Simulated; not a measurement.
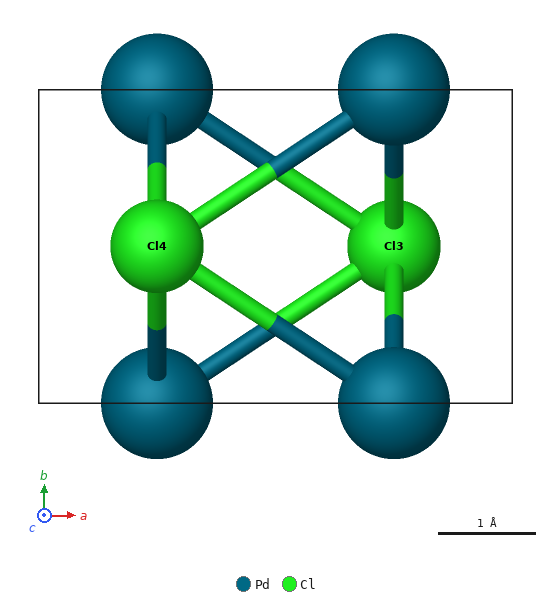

Fig. 1: The input geometry (ball-and-stick view of the cell of the calculation, along the c axis; atoms are numbered from 1 in the order of the input).

## PdCl: single-point calculation

PdCl (4 atoms in the cell), computed with DFT PBE, scalar-relativistic, plane waves, PAW, spin-polarised.

The structure was built on a prototype by a generator; it need not be a known phase. It belongs to a series of runs on one base structure; here: AuCd (B19) type (Pmma, No. 51). Figures and captions count atoms from 1; the log counts them from 0 in places.

### Log
```
Engine: dft, aarch64-unknown-linux-gnu
Pseudopotentials: kind: paw
Pseudopotential: Pd, paw, valence charge 18, recommended cutoff 420 eV (normal), Pd.paw
Pseudopotential: Cl, paw, valence charge 7, recommended cutoff 420 eV (normal), Cl.paw
Functional definition: PBE
  parameter kappa = 0.804
  parameter beta = 0.06672455060314922
  exchange = pbe_x(kappa = kappa, mu = beta*pi^2/3)
  correlation = pbe_c(beta = beta)
Crystal: 4 atoms, lattice volume = 80.568 Å³
Basis set: ecut = 420 eV, 1575 PW (Γ), exchange–correlation on 72×48×72 points (8 copies of the dense FFT grid, shifted against one another)
Bands: 32, of which v1, the nominal top of the filled ones, is band 25 counted from 1 (24 counted from 0)
Symmetry: 8 space group operations
Space group: Pmma (ITA 51), of the structure as read, at distance tolerance 4.3e-5 Å
Magnetic group: BNS 51.289 (UNI 387), of the structure as read, at distance tolerance 4.3e-5 Å
k-points: 36 of 96
Non-local potential: Pd, projectors of the file, l = 0: 2, l = 1: 2, l = 2: 2, l = 3: 1
Non-local potential: Cl, projectors of the file, l = 0: 2, l = 1: 2, l = 2: 2
PAW form: soft (Blöchl's): semilocal exchange-correlation on the pseudo side does not see the compensation charge
PAW one-centre angular grid: Pd, 590 points (default); XC on 64 Gauss nodes
PAW one-centre angular grid: Cl, 110 points (default); XC on 64 Gauss nodes
Initial density: superposition of atomic densities (chi_scale 0.1, normalization cell, long waves kept (reshape's long-wave potential 0.04 eV rms))
Starting moments: Σ|m| = 2 μB on 2 of 4 sites
Initial wavefunctions: pseudopotential atomic-orbital guess
Functional: x = pbe(κ = 0.804, μ = 0.2195149727645171), c = pbe(β = 0.06672455060314922)
iter 1 solved again at ethr=1.53e-3 eV; its pass at ethr=3.10e-3 eV (dr2=7.66e-1 eV) is discarded
SCF iter   1: F=—  HF=-16103.248973 eV  |F-HF|=—  |Δ(HF+E_count)|=         —  Δρ=2.24e-2 (↑1.79e-2 ↓2.24e-2)  dr2=7.70e-1  dr2_m=1.83e-1  M=1.866 μB ∫|m|=1.874 μB  β_m=0.30  ethr=1.53e-3  ⟨swp⟩=1.0  Hψ=11267  notcnv=0
preconditioner: auto → Kerker (q_TF=auto, 2.520 Å⁻¹)  [metal: Δε(μ)=0.005 eV  Ē_g=8.794 eV  σ=0.100 eV  W_gap=0.03  n_scr=20 (ndim 8)  ℏωp=24.1 eV  f_vac=0.000  D(μ)=6.57/eV (n_scr^D=70)]
spin=Collinear: Kerker preconditioning applied to the charge; magnetization (m = ρ↑ − ρ↓) channel mixes plain (no charge-response kernel on spin).
SCF iter   2: F=—  HF=-16103.208825 eV  |F-HF|=—  |Δ(HF+E_count)|=   4.01e-2  Δρ=1.64e-2 (↑1.29e-2 ↓1.64e-2)  dr2=4.41e-1  dr2_m=9.50e-2  M=1.881 μB ∫|m|=1.896 μB  β_m=0.30  ethr=1.53e-3  ⟨swp⟩=1.0  Hψ=2304  notcnv=0
SCF iter   3: F=—  HF=-16103.135418 eV  |F-HF|=—  |Δ(HF+E_count)|=   7.34e-2  Δρ=8.27e-3 (↑8.27e-3 ↓7.30e-3)  dr2=3.40e-2  dr2_m=3.91e-2  M=1.922 μB ∫|m|=1.944 μB  β_m=0.30  ethr=8.81e-4  ⟨swp⟩=2.2  Hψ=4002  notcnv=0
SCF iter   4: F=—  HF=-16103.144520 eV  |F-HF|=—  |Δ(HF+E_count)|=   9.10e-3  Δρ=7.28e-3 (↑5.62e-3 ↓7.28e-3)  dr2=1.30e-2  dr2_m=2.90e-2  M=1.902 μB ∫|m|=1.931 μB  β_m=0.30  ethr=6.79e-5  ⟨swp⟩=1.2  Hψ=2550  notcnv=0
SCF iter   5: F=—  HF=-16103.151230 eV  |F-HF|=—  |Δ(HF+E_count)|=   6.71e-3  Δρ=5.69e-3 (↑4.27e-3 ↓5.69e-3)  dr2=7.14e-3  dr2_m=1.75e-2  M=1.902 μB ∫|m|=1.935 μB  β_m=0.30  ethr=2.59e-5  ⟨swp⟩=1.0  Hψ=2358  notcnv=0
SCF iter   6: F=—  HF=-16103.155016 eV  |F-HF|=—  |Δ(HF+E_count)|=   3.79e-3  Δρ=3.76e-3 (↑3.76e-3 ↓3.22e-3)  dr2=9.68e-4  dr2_m=8.82e-3  M=1.910 μB ∫|m|=1.947 μB  β_m=1.00  ethr=1.43e-5  ⟨swp⟩=2.6  Hψ=3642  notcnv=0
SCF iter   7: F=—  HF=-16103.159350 eV  |F-HF|=—  |Δ(HF+E_count)|=   4.33e-3  Δρ=1.42e-3 (↑5.30e-4 ↓1.42e-3)  dr2=1.92e-3  dr2_m=5.30e-4  M=1.920 μB ∫|m|=1.969 μB  β_m=0.30  ethr=1.94e-6  ⟨swp⟩=2.0  Hψ=4179  notcnv=0
SCF iter   8: F=—  HF=-16103.159576 eV  |F-HF|=—  |Δ(HF+E_count)|=   2.26e-4  Δρ=6.14e-4 (↑6.14e-4 ↓5.37e-4)  dr2=1.78e-4  dr2_m=1.95e-4  M=1.928 μB ∫|m|=1.977 μB  β_m=1.00  ethr=1.94e-6  ⟨swp⟩=2.2  Hψ=3450  notcnv=0
SCF iter   9: F=—  HF=-16103.159847 eV  |F-HF|=—  |Δ(HF+E_count)|=   2.71e-4  Δρ=5.35e-4 (↑1.29e-4 ↓5.35e-4)  dr2=1.99e-4  dr2_m=5.92e-5  M=1.929 μB ∫|m|=1.981 μB  β_m=0.30  ethr=3.55e-7  ⟨swp⟩=2.1  Hψ=3531  notcnv=0
SCF iter  10: F=—  HF=-16103.159972 eV  |F-HF|=—  |Δ(HF+E_count)|=   1.25e-4  Δρ=3.41e-4 (↑9.51e-5 ↓3.41e-4)  dr2=4.91e-5  dr2_m=3.28e-5  M=1.929 μB ∫|m|=1.981 μB  β_m=0.30  ethr=3.55e-7  ⟨swp⟩=1.6  Hψ=2577  notcnv=0
SCF iter  11: F=—  HF=-16103.160035 eV  |F-HF|=—  |Δ(HF+E_count)|=   6.30e-5  Δρ=2.00e-4 (↑1.17e-4 ↓2.00e-4)  dr2=2.96e-6  dr2_m=1.75e-5  M=1.930 μB ∫|m|=1.982 μB  β_m=0.30  ethr=9.82e-8  ⟨swp⟩=1.5  Hψ=2626  notcnv=0
Mixer restart at iter 11: flushing history
spin-set hold released at iteration 11 (site moments contracting): the magnetisation degrees of freedom join the quasi-Newton model from the next iteration; the mixer history was flushed
SCF iter  12: F=—  HF=-16103.160066 eV  |F-HF|=—  |Δ(HF+E_count)|=   3.14e-5  Δρ=1.90e-4 (↑8.87e-5 ↓1.90e-4)  dr2=3.79e-6  dr2_m=1.36e-5  M=1.930 μB ∫|m|=1.982 μB  β_m=0.65  ethr=5.92e-9  ⟨swp⟩=2.6  Hψ=3908  notcnv=0
SCF iter  13: F=—  HF=-16103.160112 eV  |F-HF|=—  |Δ(HF+E_count)|=   4.60e-5  Δρ=6.19e-5 (↑2.82e-5 ↓6.19e-5)  dr2=1.28e-6  dr2_m=8.56e-7  M=1.930 μB ∫|m|=1.982 μB  β_m=0.74  ethr=5.92e-9  ⟨swp⟩=2.1  Hψ=4007  notcnv=0
SCF iter  14: F=—  HF=-16103.160113 eV  |F-HF|=—  |Δ(HF+E_count)|=   5.02e-7  Δρ=3.71e-5 (↑6.66e-6 ↓3.71e-5)  dr2=7.43e-7  dr2_m=2.62e-7  M=1.930 μB ∫|m|=1.982 μB  β_m=0.87  ethr=2.55e-9  ⟨swp⟩=2.1  Hψ=3826  notcnv=0
iter 15 did not close the SCF: its close was put off for a magnetic moment that had not settled (scf_convergence_deferred on its scf_iter line)
SCF iter  15: F=-16103.160113 eV  HF=-16103.160113 eV  |F-HF|=1.80e-8  |Δ(HF+E_count)|=   9.11e-8  Δρ=7.51e-6 (↑2.81e-6 ↓7.51e-6)  dr2=4.26e-8  dr2_m=1.22e-8  M=1.930 μB ∫|m|=1.982 μB  β_m=0.94  ethr=2.00e-10  ⟨swp⟩=6.2  Hψ=9531  notcnv=0
SCF iter  16: F=-16103.160113 eV  HF=-16103.160113 eV  |F-HF|=6.17e-10  |Δ(HF+E_count)|=   3.27e-9  Δρ=1.26e-6 (↑1.20e-6 ↓1.26e-6)  dr2=1.62e-9  dr2_m=6.64e-10  M=1.930 μB ∫|m|=1.982 μB  ethr=8.52e-11  ⟨swp⟩=1.8  Hψ=6682  notcnv=0
SCF 1 converged in 16 iterations: F = -16103.160113 eV  dr2 = 1.62e-9
  greatest PAW one-centre occupation: 1.000 electrons in one spin orbital (limit 2), on the Pd atom at site 1 (counted from 0), in its partial waves of l = 0
```

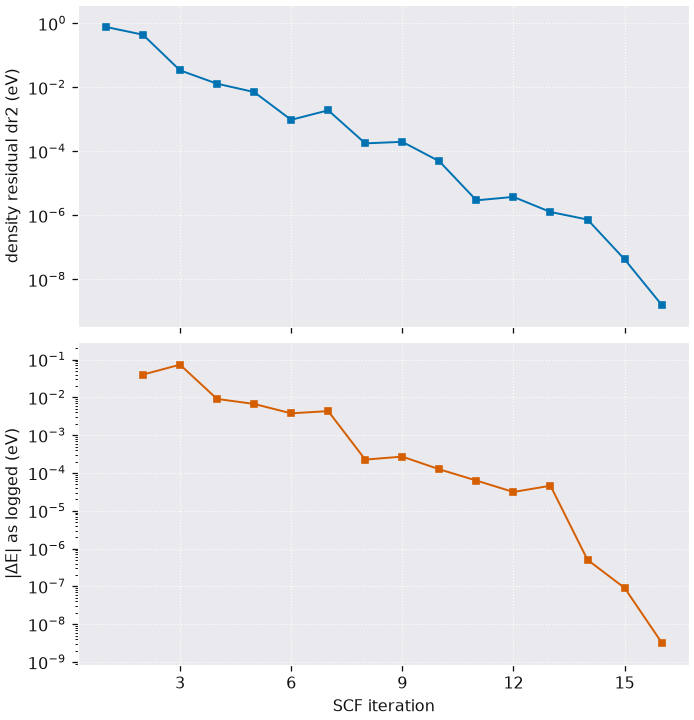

Fig. 2: Convergence of the self-consistent field: density residual dr2 and size of the energy change against the SCF iteration. The residual falls almost steadily, with no more than small rises.

```
SCF converged after 16 iterations
Magnetization: 1.9302 μB (25.9651 up, 24.0349 down)
Absolute magnetization: 1.9823 μB (∫|ρ↑−ρ↓|, with the PAW one-centre terms)
Spin contamination: 0.0027 ħ² per cell (⟨S²⟩ above its minimum at these occupations)
Per-site moments (μB) at R_I (Å): [(0.7209585845336604, 1.2334258266275415), (0.7209585845336606, 1.2334258266275417), (0.24779301460094896, 1.2334258266275415), (0.24779301460094905, 1.2334258266275417)]
Free energy (F): -16103.160113 eV
Harris-Foulkes:  -16103.160113 eV  (|F-HF|=6.17e-10)
Internal energy: -16103.131099 eV  (E = F + TS)
E sigma→0 (E₀):  -16103.145606 eV
Entropy (-TS):   -0.029014 eV (-7.253 meV/atom)
Fermi energy:    8.998158 eV
--- Per-component energies (eV) ---
  E_band       = -585.865687
  E_kinetic    = 1342.083427
  E_local      = -5522.592887  (includes V_loc(G=0)·N_el)
  E_nonlocal   = 500.112014
  E_hartree    = 2204.002749
  E_xc         = -543.617819
  E_vxc        = -656.425239  (∫ρ·V_xc dr)
  E_paw        = -8822.537686  (= ΣΔE_a)
  E_vpaw       = -657.048122  (= ΣTr[D̂ρ^β])
  E_aug_tail   = 0.000603  (compensation charges beyond the density's cutoff)
  E_ewald      = -5260.581500
  E_smearing   = -0.029014  (= −TS)
  E_closure    = -0.000000  (closes the sum)
  Σ components = -16103.160113   (vs F -16103.160113, Δ=0.00e0)
--- Forces (eV/Å), atoms counted from 1 ---
  atom   1  Pd     0.00000000     0.00000000    -0.07058854
  atom   2  Pd    -0.00000000    -0.00000000     0.07058854
  atom   3  Cl    -0.00000000    -0.00000000     0.86349791
  atom   4  Cl     0.00000000     0.00000000    -0.86349791
  max |Σ_I F_I| component: 1.11e-16 eV/Å
--- Stress (GPa, compression-positive) ---
       -5.180490       0.000000      -0.000000
        0.000000      -4.883093       0.000000
       -0.000000       0.000000      -8.456732
  P = ⅓ Tr σ = -6.1734 GPa (-61.734 kbar)
--- Band table (eV; the first three rows and the last of 72) ---
  k-point 0 ↑: bands = ["-74.2749", "-74.2715", "-40.0789", "-40.0720", "-40.0533", "-40.0446", "-40.0157", "-40.0112", "-6.5791", "-5.7599", "4.4531", "4.5757", "5.9804", "6.5222", "6.7050", "6.8970", "7.0031", "7.0565", "7.5475", "7.5901", "7.6644", "7.7582", "7.9851", "8.1013", "8.1154", "8.6584", "9.1207", "12.0218", "16.1691", "17.1365", "18.8091", "19.2145"]
  k-point 1 ↑: bands = ["-74.2749", "-74.2715", "-40.0786", "-40.0715", "-40.0538", "-40.0449", "-40.0157", "-40.0112", "-6.5081", "-5.8053", "4.3523", "4.4860", "5.2123", "6.2809", "6.7336", "6.8382", "7.0567", "7.1020", "7.2382", "7.6869", "7.7473", "8.0926", "8.1204", "8.1415", "8.5349", "8.6577", "10.3530", "12.4707", "16.2457", "16.2610", "18.2253", "18.9502"]
  k-point 2 ↑: bands = ["-74.2748", "-74.2716", "-40.0783", "-40.0710", "-40.0544", "-40.0452", "-40.0156", "-40.0113", "-6.4232", "-5.8649", "4.3878", "4.4618", "4.5218", "6.1189", "6.5427", "6.9471", "7.0452", "7.0456", "7.2246", "7.7122", "7.8491", "8.0670", "8.2640", "8.4392", "8.6567", "8.8127", "12.1250", "12.6031", "15.4477", "16.3330", "17.0217", "18.8126"]
  k-point 35 ↓: bands = ["-73.7247", "-73.7247", "-39.5017", "-39.5017", "-39.4989", "-39.4989", "-39.4707", "-39.4707", "-5.4009", "-5.4009", "4.7508", "4.7508", "4.9306", "4.9306", "7.1901", "7.1901", "7.4543", "7.4543", "8.1289", "8.1289", "8.1650", "8.1650", "8.1752", "8.1752", "8.9724", "8.9724", "12.3845", "12.3845", "16.2266", "16.2266", "17.7254", "17.7254"]
--- Löwdin populations: 4 sites ---
  site symbol       q [e]    m [muB]
     0     Pd     17.2328     0.6892
     1     Pd     17.2328     0.6892
     2     Cl      7.5605     0.2808
     3     Cl      7.5605     0.2808
  spilling = 0.008269 (of n_electrons = 50.000000)
```

### File populations.tsv
```
# site	symbol	l	j	q_up	q_dn
# orbitals = lowdin
# n_electrons = 50.000000
# spilling = 0.008269
0	Pd	0_4S	-	0.999832	0.999800
0	Pd	1_4P	-	2.999781	2.999773
0	Pd	2_4D	-	4.961375	4.272197
1	Pd	0_4S	-	0.999832	0.999800
1	Pd	1_4P	-	2.999781	2.999773
1	Pd	2_4D	-	4.961375	4.272197
2	Cl	0_3S	-	0.999015	0.998329
2	Cl	1_3P	-	2.921660	2.641511
3	Cl	0_3S	-	0.999015	0.998329
3	Cl	1_3P	-	2.921660	2.641511
```

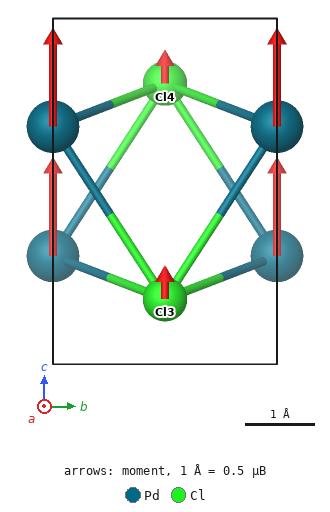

Fig. 3: Magnetic moments of the sites as red arrows (ball-and-stick view of the cell of the calculation, along the a axis; atoms are numbered from 1 in the order of the input); small moments hardly show. The run is collinear, so the axis drawn is arbitrary. Site moments: Pd1, Pd2 (0.72 μB); Cl3, Cl4 (0.25 μB). They are counted near the atoms and needn't add up to the moment of the cell.

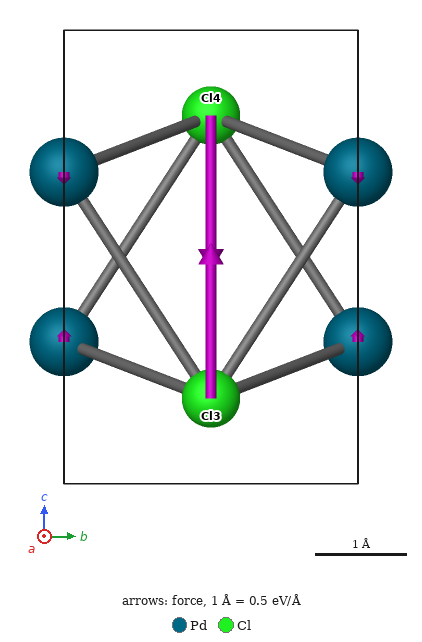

Fig. 4: Forces on the atoms as pink arrows (ball-and-stick view of the cell of the calculation, along the a axis; atoms are numbered from 1 in the order of the input). The largest act on Cl3, Cl4 (0.86 eV/Å). The geometry is not a stationary point of this energy.

The run was set up as follows.

### Input
```yaml
crystal:
  lattice:
    - [4.9220134862, 0.0, 0.0]
    - [0.0, 3.2572148071, 0.0]
    - [0.0, 0.0, 5.0254171309]
  atoms:
    - { symbol: Pd, position: [0.75, 0.0, 0.687], spin: 1.0 }
    - { symbol: Pd, position: [0.25, 0.0, 0.313], spin: 1.0 }
    - { symbol: Cl, position: [0.75, 0.5, 0.188] }
    - { symbol: Cl, position: [0.25, 0.5, 0.812] }
basis:
  ecutwfc: 420
kpoints:
  mp_grid: { grid: [4, 6, 4] }
hamiltonian:
  xc: pbe
scf:
  occupations: { method: gaussian, width: 0.1 }
  lower_state_search: "off"
output:
  forces: true
  stress: true
  eigenvalues: true
  populations: true
magnetization:
  spin_polarized: true
```

Launched with:
```bash
dft run input.yaml --threads 1 --pin off --max-ram 2560MiB --backend cpu --events-out ev --progress --plain --runs-dir out
```

### Summary

```tsv
quantity	value
outcome	converged
space group (tolerance 0.01 Å)	Pmma (51)
electrons treated	50
free energy	−16103.1601 eV
Fermi energy	8.998 eV
gap on the k-point mesh	none (metallic)
net moment of the cell	1.93 μB
integrated absolute moment	1.98 μB
pressure	−6.17 GPa
largest force (length of the vector)	0.863 eV/Å
hardware	1 thread of Arm Neoverse V1, 24 GiB of memory available, shared host
wall time	23 s
peak memory	0.38 GiB
```

### Remarks

The cell is under a tension of 6.2 GPa at this level, so it is not at its equilibrium volume.
